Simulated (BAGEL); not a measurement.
# NH2 (SMILES [NH2]): UHF/3-21G (density fitting with cc-pvqz-jkfit)

Aim: the vertical ionisation energy of NH2 at UHF/3-21G (density fitting with cc-pvqz-jkfit), from 2 runs. 

The calculation is run with BAGEL 1.2.2.

7 further runs of the same task are left out: 3 that didn't finish, 4 set aside as unsound or not needed.

## Step 1: Starting point

NH2 has 3 atoms, charge 0, and is taken as a doublet. As SMILES, `[NH2]`. The coordinates come from a PBE0-D4/def2-TZVP relaxation.

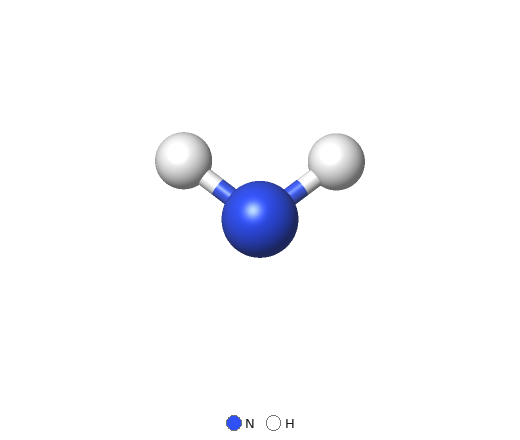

The structure, seen from a chosen angle (nitrogen blue, hydrogen white).

## Step 2: The energy at UHF/3-21G (density fitting with cc-pvqz-jkfit)

The input, calc.json:

```json
{ "bagel": [

{
  "title": "molecule",
  "basis": "3-21g",
  "df_basis": "cc-pvqz-jkfit",
  "angstrom": true,
  "geometry": [
    { "atom": "N", "xyz": [       0.337090,      -0.200010,       0.166180 ] },
    { "atom": "H", "xyz": [       0.130750,       0.805920,       0.159430 ] },
    { "atom": "H", "xyz": [      -0.467840,      -0.605900,      -0.325600 ] }
  ]
},

{ "title": "uhf", "nopen": 1 },

{ "title": "print", "file": "orbitals.molden", "orbitals": true }

]}
```

Run with:

```
BAGEL_NUM_THREADS=1 BAGEL calc.json > calc.out
```

The log of the run:

```text
* using 1 threads per process

  ===============================================================
  ===============================================================

  *** Geometry ***

  { "atom" : "N", "xyz" : [      0.637008,     -0.377964,      0.314035 ] },
  { "atom" : "H", "xyz" : [      0.247082,      1.522968,      0.301279 ] },
  { "atom" : "H", "xyz" : [     -0.884089,     -1.144985,     -0.615295 ] },

  Number of auxiliary basis functions:      208

  Since a DF basis is specified, we compute 2- and 3-index integrals:
    o Being stored without compression. Storage requirement is 0.000 GB

  Number of basis functions:       13
  Number of electrons      :        9

    * METHOD: MOLECULE                             0.01

  *** Open-shell HF ***

  === Nuclear Repulsion ===
     7.5434718725

      * DIIS with orbital gradients will be used.

  === UHF iteration (3-21g) ===
      0        -55.21374982          0.08890047           0.00
      1        -55.24164489          0.02387124           0.00
      2        -55.24447166          0.01056741           0.00
      3        -55.24492982          0.00161377           0.00
      4        -55.24507032          0.00029680           0.00
      5        -55.24510606          0.00002414           0.00
      6        -55.24511397          0.00001267           0.00
      7        -55.24511664          0.00000868           0.00
      8        -55.24511822          0.00000111           0.00
      9        -55.24511823          0.00000019           0.00
     10        -55.24511823          0.00000004           0.00
     11        -55.24511823          0.00000001           0.00
     12        -55.24511823          0.00000001           0.00
    * SCF iteration converged.

    * S^2 (UHF) is 0.7567

    * Permanent dipole moment:
           (    0.712291,    -0.422636,     0.351142) a.u.

    * METHOD: UHF                                  0.02

    * METHOD: PRINT                                0.00

  ===============================================================
```

Run time: 0.2 s. Hardware: 1 thread of AMD EPYC 9R45 (Zen 5), shared host.

## Step 3: The singlet cation, same level

The input, job.json:

```json
{ "bagel": [

{
  "title": "molecule",
  "basis": "3-21g",
  "df_basis": "cc-pvqz-jkfit",
  "angstrom": true,
  "geometry": [
    { "atom": "N", "xyz": [       0.337090,      -0.200010,       0.166180 ] },
    { "atom": "H", "xyz": [       0.130750,       0.805920,       0.159430 ] },
    { "atom": "H", "xyz": [      -0.467840,      -0.605900,      -0.325600 ] }
  ]
},

{
  "title": "hf",
  "charge": 1
},

{
  "title": "print",
  "file": "orbitals.molden",
  "orbitals": true
}

]}
```

Run with:

```
BAGEL_NUM_THREADS=1 BAGEL job.json > job.out
```

The log of the run:

```text
* using 1 threads per process

  ===============================================================
  ===============================================================

  *** Geometry ***

  { "atom" : "N", "xyz" : [      0.637008,     -0.377964,      0.314035 ] },
  { "atom" : "H", "xyz" : [      0.247082,      1.522968,      0.301279 ] },
  { "atom" : "H", "xyz" : [     -0.884089,     -1.144985,     -0.615295 ] },

  Number of auxiliary basis functions:      208

  Since a DF basis is specified, we compute 2- and 3-index integrals:
    o Being stored without compression. Storage requirement is 0.000 GB

  Number of basis functions:       13
  Number of electrons      :        9

    * METHOD: MOLECULE                             0.01

  *** RHF ***

  === Nuclear Repulsion ===
     7.5434718725

      * DIIS with orbital gradients will be used.

  === RHF iteration (3-21g) ===
      0        -54.78666658          0.03858977           0.00
      1        -54.81741848          0.01047711           0.00
      2        -54.81909652          0.00196071           0.00
      3        -54.81923070          0.00045111           0.00
      4        -54.81923976          0.00006342           0.00
      5        -54.81923991          0.00000810           0.00
      6        -54.81923991          0.00000064           0.00
      7        -54.81923991          0.00000004           0.00
      8        -54.81923991          0.00000000           0.00
    * SCF iteration converged.

    * Permanent dipole moment:
           (    0.804355,    -0.477266,     0.396526) a.u.

    * METHOD: HF                                   0.01

    * METHOD: PRINT                                0.00

  ===============================================================
```

Wall time 0.2 s (1 thread of AMD EPYC 9R45 (Zen 5), shared host).

## Step 4: Outcome

At UHF/3-21G (density fitting with cc-pvqz-jkfit):

```
                                          quantity         value
                         doublet NH2: total energy  -55.24512 Eh
                        doublet NH2: dipole moment        2.29 D
                                 doublet NH2: ⟨S²⟩         0.757
                      singlet cation: total energy  -54.81924 Eh
                       singlet cation: HOMO energy     -25.28 eV
                       singlet cation: LUMO energy      -9.85 eV
                     singlet cation: HOMO–LUMO gap      15.43 eV
vertical ionisation energy (to the singlet cation)     11.589 eV
```

What this shows: Removing an electron at fixed nuclei costs 11.59 eV (1118 kJ/mol). Only the singlet of the ionised species was computed; a triplet could lie lower.
